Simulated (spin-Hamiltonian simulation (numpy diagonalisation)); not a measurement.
# Gd³⁺: spin levels against field

Levels of a spin Hamiltonian for Gd³⁺ with the field along x. Spin S = 7/2; g = 1.9878; D = −90.4 MHz.

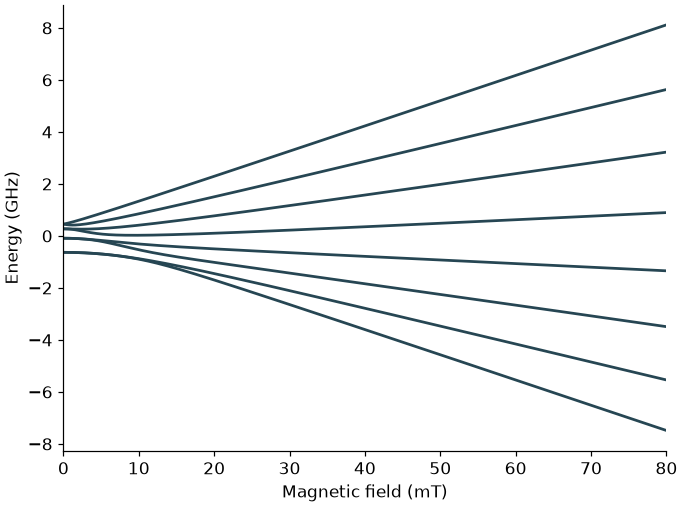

The diagram has 8 levels: 2S + 1 = 8 for the electron spin; the nucleus is left out. At zero field they fall into four groups between 0 and 1080 MHz above the lowest. The splitting is the zero-field splitting of the electron spin. No allowed transition of 9.8 GHz occurs in this range of field. Levels 2 and 3, counted from below, come closest at 12.4 mT, where 324 MHz still part them. Levels 4 and 5, counted from below, come closest at 5.1 mT, where 246 MHz still part them.

Unless a measurement is named, the values are calculated.
